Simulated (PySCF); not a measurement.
# Run report: C2H6FGeO, geometry relaxation

C2H6FGeO, multiplicity 2, SMILES C[C](F)[O][GeH3], computed with PBE0-D3(BJ)/def2-SVP geometry optimisation, gas phase (PySCF 2.14.0).

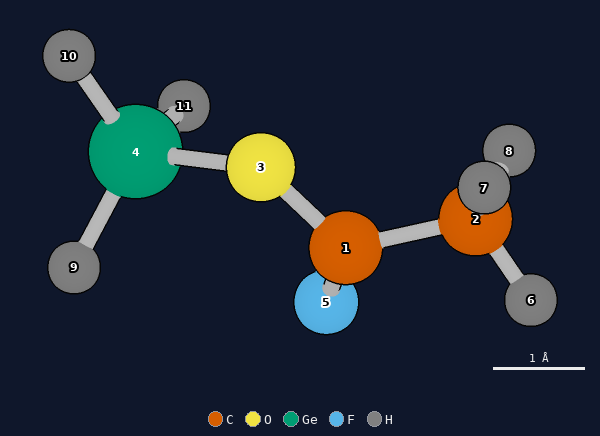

**Figure 1.** The structure as given in the input (ball-and-stick view, seen at a tilt; atoms are numbered from 1 in the order of the input). Sticks mark near contacts.

## Input file
```
{"job": {"xc": "PBE0", "basis": "def2-SVP", "d3": "d3bj", "grid": 2, "kind": "geom", "shake": 0.01}, "charge": 0, "multiplicity": 2}
C      0.588259     0.507315     0.146421
C      0.493865     1.208889     1.461109
O      0.344925    -0.783357     0.045976
Ge    -0.521449    -1.452360    -1.331830
F     -0.090057     1.205680    -0.886999
H      0.846752     2.242548     1.363691
H      1.135298     0.673839     2.169779
H     -0.511631     1.237292     1.844195
H      0.153634    -1.068119    -2.568885
H     -0.452530    -2.901001    -0.967636
H     -1.954378    -0.899226    -1.265522
```

The first line tells a small driver script what to run in PySCF; the rest is the geometry in Å.

Hardware: 1 CPU thread, shared host.

Launched with:
```bash
OMP_NUM_THREADS=1 python <driver script> task.json out
```

## Log
```
step   0  E = -2330.85930483  max force = 0.029783
step   1  E = -2330.86611933  max force = 0.012355
step   2  E = -2330.86701578  max force = 0.004545
step   3  E = -2330.86718764  max force = 0.001238
step   4  E = -2330.86725667  max force = 0.001971
step   5  E = -2330.86734189  max force = 0.002069
step   6  E = -2330.86739974  max force = 0.001724
step   7  E = -2330.86746015  max force = 0.000967
step   8  E = -2330.86747776  max force = 0.000662
step   9  E = -2330.86748062  max force = 0.000220
optimisation converged
```

## Trajectory as extended XYZ (Å, eV, eV/Å), 10 frames, from step=0 to step=9
```
11
Properties=species:S:1:pos:R:3:forces:R:3 step=0 energy=-63425.91230
C     0.5883    0.5073    0.1464   -0.5420   1.3690  -1.0320
C     0.4939    1.2089    1.4611    0.9641  -0.3189  -0.6676
O     0.3449   -0.7834    0.0460    0.7273   0.2764   1.4676
Ge   -0.5214   -1.4524   -1.3318   -1.5315  -0.2016   0.1612
F    -0.0901    1.2057   -0.8870    0.6362  -0.4653   1.0270
H     0.8468    2.2426    1.3637    0.0818   0.0205  -0.0407
H     1.1353    0.6738    2.1698    0.0186   0.0140   0.1738
H    -0.5116    1.2373    1.8442   -1.0076  -0.0868   0.3344
H     0.1536   -1.0681   -2.5689    0.7068   0.2576  -1.2960
H    -0.4525   -2.9010   -0.9676   -0.0135  -0.7435  -0.0332
H    -1.9544   -0.8992   -1.2655   -0.0402  -0.1214  -0.0945
11
Properties=species:S:1:pos:R:3:forces:R:3 step=1 energy=-63426.09773
C     0.5595    0.5908    0.1137    0.2783  -0.4115   0.5785
C     0.6162    1.2002    1.4712   -0.0454   0.0858  -0.0384
O     0.3169   -0.7246    0.0738   -0.4173  -0.3084  -0.6353
Ge   -0.6192   -1.4537   -1.3504    0.4346   0.0986   0.5068
F    -0.2184    1.2829   -0.7387   -0.3509   0.3690  -0.4555
H     0.9744    2.2362    1.4079    0.0138   0.0300   0.0264
H     1.2866    0.6272    2.1230    0.0335  -0.0400  -0.0273
H    -0.3922    1.2100    1.9341    0.0598  -0.0198  -0.0338
H     0.1168   -1.0982   -2.6552   -0.0427  -0.0016   0.0790
H    -0.5441   -2.9624   -1.0365    0.0001   0.2007  -0.0141
H    -2.0647   -0.9355   -1.3316    0.0361  -0.0029   0.0138
11
Properties=species:S:1:pos:R:3:forces:R:3 step=2 energy=-63426.12213
C     0.5224    0.5847    0.1187    0.2088  -0.0742   0.1330
C     0.6199    1.1990    1.4703   -0.0665   0.0071  -0.0947
O     0.2764   -0.7301    0.0730   -0.2337   0.0807  -0.2262
Ge   -0.6118   -1.4544   -1.3492    0.1692   0.0621   0.1915
F    -0.2511    1.2985   -0.7460   -0.0611  -0.0322   0.0127
H     0.9934    2.2303    1.4029   -0.0060  -0.0158  -0.0078
H     1.2997    0.6104    2.0993    0.0088  -0.0160  -0.0139
H    -0.3745    1.2194    1.9575    0.0106  -0.0003   0.0255
H     0.1481   -1.0956   -2.6335   -0.0124   0.0070  -0.0077
H    -0.5343   -2.9485   -1.0250   -0.0064  -0.0168  -0.0048
H    -2.0565   -0.9406   -1.3570   -0.0113  -0.0016  -0.0075
11
Properties=species:S:1:pos:R:3:forces:R:3 step=3 energy=-63426.12680
C     0.5085    0.5875    0.1203   -0.0396   0.0018  -0.0542
C     0.6252    1.1973    1.4683    0.0322  -0.0043   0.0189
O     0.2458   -0.7218    0.0733   -0.0246   0.0637   0.0450
Ge   -0.6059   -1.4530   -1.3498    0.0053  -0.0137  -0.0087
F    -0.2890    1.3032   -0.7260    0.0331  -0.0036   0.0290
H     0.9981    2.2282    1.3978   -0.0015  -0.0065  -0.0030
H     1.3186    0.6035    2.0779    0.0053   0.0117   0.0136
H    -0.3575    1.2147    1.9783   -0.0008  -0.0096  -0.0023
H     0.1780   -1.1058   -2.6219    0.0025   0.0093  -0.0250
H    -0.5405   -2.9436   -1.0123   -0.0025  -0.0399  -0.0048
H    -2.0496   -0.9373   -1.3945   -0.0095  -0.0089  -0.0086
11
Properties=species:S:1:pos:R:3:forces:R:3 step=4 energy=-63426.12868
C     0.4899    0.5936    0.1244   -0.0384   0.0321  -0.1014
C     0.6337    1.1982    1.4719    0.0282  -0.0220   0.0228
O     0.2141   -0.7125    0.0768   -0.0140   0.0349   0.0887
Ge   -0.6059   -1.4576   -1.3550   -0.0122  -0.0357  -0.0492
F    -0.3105    1.3207   -0.7098    0.0412  -0.0233   0.0458
H     1.0122    2.2265    1.3969   -0.0034   0.0032  -0.0031
H     1.3341    0.5993    2.0687   -0.0001   0.0108   0.0051
H    -0.3397    1.2200    1.9989   -0.0047  -0.0042   0.0014
H     0.1976   -1.1141   -2.6171    0.0025   0.0099  -0.0077
H    -0.5413   -2.9485   -1.0102    0.0025  -0.0038  -0.0039
H    -2.0525   -0.9527   -1.4341   -0.0018  -0.0020   0.0014
11
Properties=species:S:1:pos:R:3:forces:R:3 step=5 energy=-63426.13100
C     0.4539    0.6019    0.1304   -0.0041   0.0388  -0.0835
C     0.6503    1.1966    1.4760    0.0156  -0.0123   0.0153
O     0.1496   -0.6971    0.0887   -0.0149  -0.0359   0.1064
Ge   -0.6072   -1.4644   -1.3648   -0.0111  -0.0231  -0.0773
F    -0.3522    1.3486   -0.6773    0.0155  -0.0100   0.0171
H     1.0362    2.2213    1.3908   -0.0059   0.0092   0.0028
H     1.3648    0.5902    2.0480   -0.0020   0.0017  -0.0066
H    -0.3044    1.2258    2.0359   -0.0024   0.0004  -0.0003
H     0.2392   -1.1198   -2.6002   -0.0018   0.0068   0.0139
H    -0.5436   -2.9540   -1.0093    0.0064   0.0200  -0.0002
H    -2.0550   -0.9762   -1.5071    0.0048   0.0044   0.0124
11
Properties=species:S:1:pos:R:3:forces:R:3 step=6 energy=-63426.13258
C     0.4266    0.6031    0.1351    0.0303   0.0196  -0.0405
C     0.6625    1.1940    1.4765    0.0005  -0.0004   0.0012
O     0.0976   -0.6903    0.1037   -0.0180  -0.0532   0.0886
Ge   -0.6087   -1.4672   -1.3707   -0.0027  -0.0029  -0.0665
F    -0.3807    1.3633   -0.6559   -0.0098   0.0058  -0.0095
H     1.0534    2.2160    1.3819   -0.0050   0.0063   0.0033
H     1.3865    0.5823    2.0305   -0.0013  -0.0039  -0.0083
H    -0.2778    1.2301    2.0600    0.0006   0.0010   0.0003
H     0.2714   -1.1119   -2.5798   -0.0036   0.0023   0.0180
H    -0.5438   -2.9565   -1.0141    0.0048   0.0220   0.0000
H    -2.0553   -0.9897   -1.5560    0.0043   0.0033   0.0132
11
Properties=species:S:1:pos:R:3:forces:R:3 step=7 energy=-63426.13422
C     0.3965    0.5978    0.1411    0.0497  -0.0144   0.0172
C     0.6757    1.1896    1.4743   -0.0153   0.0124  -0.0130
O     0.0342   -0.6877    0.1280   -0.0113  -0.0380   0.0326
Ge   -0.6112   -1.4673   -1.3753    0.0042   0.0198  -0.0276
F    -0.4073    1.3723   -0.6377   -0.0278   0.0194  -0.0275
H     1.0735    2.2077    1.3662   -0.0010   0.0005   0.0018
H     1.4080    0.5720    2.0102    0.0001  -0.0060  -0.0045
H    -0.2482    1.2371    2.0826    0.0032  -0.0001   0.0013
H     0.3067   -1.0882   -2.5480   -0.0029  -0.0029   0.0130
H    -0.5405   -2.9575   -1.0264    0.0000   0.0101  -0.0011
H    -2.0556   -1.0027   -1.6037    0.0009  -0.0008   0.0077
11
Properties=species:S:1:pos:R:3:forces:R:3 step=8 energy=-63426.13470
C     0.3980    0.5896    0.1430    0.0341  -0.0221   0.0258
C     0.6758    1.1892    1.4728   -0.0135   0.0082  -0.0109
O     0.0299   -0.6949    0.1371   -0.0066  -0.0106   0.0002
Ge   -0.6127   -1.4643   -1.3745    0.0048   0.0182  -0.0006
F    -0.4020    1.3621   -0.6429   -0.0206   0.0167  -0.0184
H     1.0746    2.2064    1.3598    0.0011  -0.0022  -0.0008
H     1.4067    0.5734    2.0126    0.0010  -0.0029  -0.0005
H    -0.2488    1.2409    2.0798    0.0024  -0.0010   0.0010
H     0.3063   -1.0721   -2.5412   -0.0004  -0.0030   0.0035
H    -0.5381   -2.9568   -1.0380   -0.0017   0.0012  -0.0012
H    -2.0580   -1.0007   -1.5973   -0.0005  -0.0025   0.0020
11
Properties=species:S:1:pos:R:3:forces:R:3 step=9 energy=-63426.13478
C     0.4034    0.5844    0.1441    0.0050  -0.0113   0.0094
C     0.6744    1.1890    1.4725   -0.0023   0.0022  -0.0010
O     0.0348   -0.7002    0.1397   -0.0008   0.0060  -0.0045
Ge   -0.6136   -1.4613   -1.3738    0.0005   0.0042   0.0013
F    -0.3946    1.3547   -0.6480   -0.0034   0.0044  -0.0038
H     1.0734    2.2058    1.3577    0.0014  -0.0012  -0.0004
H     1.4032    0.5750    2.0175    0.0005   0.0002   0.0015
H    -0.2527    1.2422    2.0754    0.0005  -0.0007  -0.0004
H     0.3015   -1.0641   -2.5413    0.0009  -0.0010  -0.0009
H    -0.5381   -2.9554   -1.0452   -0.0014  -0.0022  -0.0006
H    -2.0599   -0.9972   -1.5876   -0.0009  -0.0007  -0.0005
```

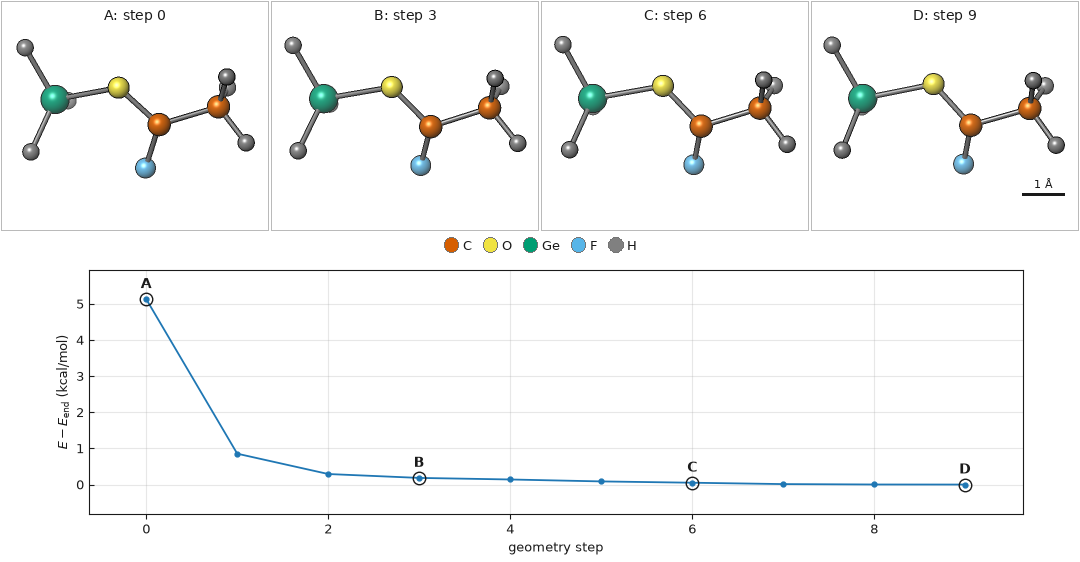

**Figure 2.** Frames of the relaxation (ball-and-stick view, seen at a tilt) above the curves, on which the letters mark them (steps are counted from 0).

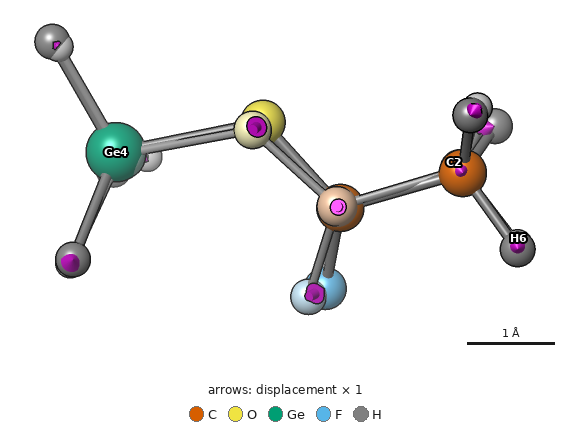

**Figure 3.** Start (faint) and end (solid) with the displacements as pink arrows, at true length (ball-and-stick view, seen at a tilt). The two geometries are laid on each other by the best rigid fit. The energy falls by 5.13 kcal/mol in 9 geometry steps. The largest force component goes from 1.5 to 0.011 eV/Å. H11 moves most after the best rigid fit: 0.42 Å. Largest moves by element: H 0.42 Å, F 0.36 Å, O 0.35 Å, C 0.21 Å, Ge 0.06 Å. Among the contacts that change: Ge4–H9 1.461 → 1.536 Å, C1–F5 1.420 → 1.363 Å, O3–Ge4 1.760 → 1.814 Å, Ge4–H10 1.495 → 1.532 Å. Among the angles that change: C2–C1–O3 121.1° → 116.4°, H9–Ge4–H10 116.1° → 112.7°, O3–Ge4–H10 98.9° → 102.3°. (Atoms are counted from 1 in the order of the input.)

## Summary

| quantity | value |
| --- | --- |
| outcome | converged |
| total energy | −2330.867481 hartree |
| ⟨S²⟩ | 0.753 |
| dipole moment | 0.92 D |
| point group | C1 |
| wall time | 3.1 min |
| peak memory | 0.62 GiB |

Hardware: one thread of Arm Neoverse V1. The machine was shared with other jobs.
